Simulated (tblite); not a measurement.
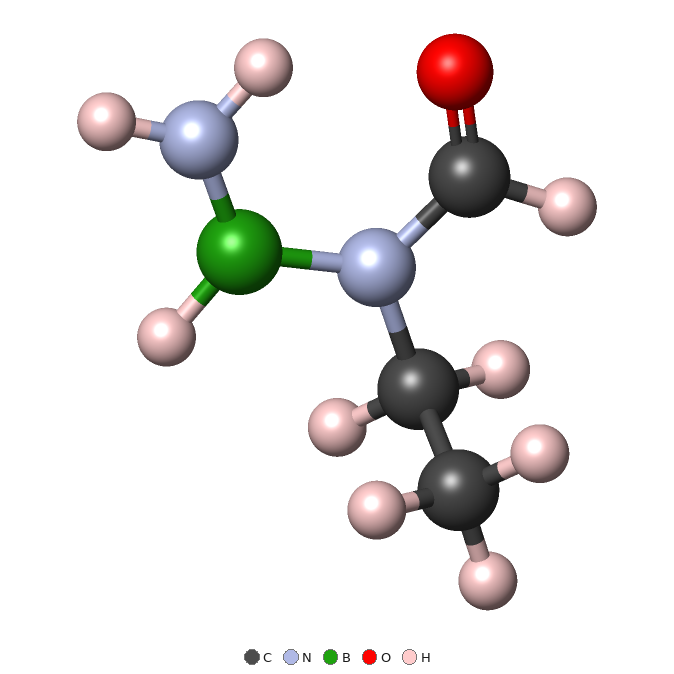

Figure made from data computed with tblite.

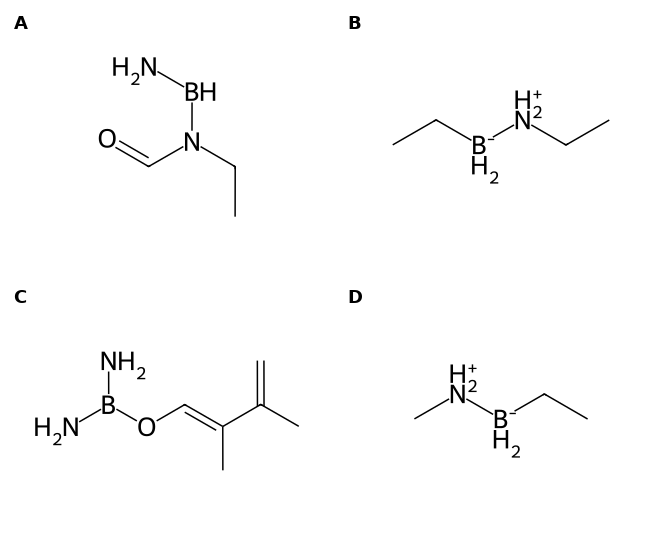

**Which structural formula matches the 3D model?**

A, `CCN(BN)C=O`.

Time and hardware: 4 timed runs behind this (inputs of 16 to 23 atoms) needed 0.57 to 1.8 s of wall time each, on one thread of Arm Neoverse N1. The hosts were shared with other jobs, which can slow a run.
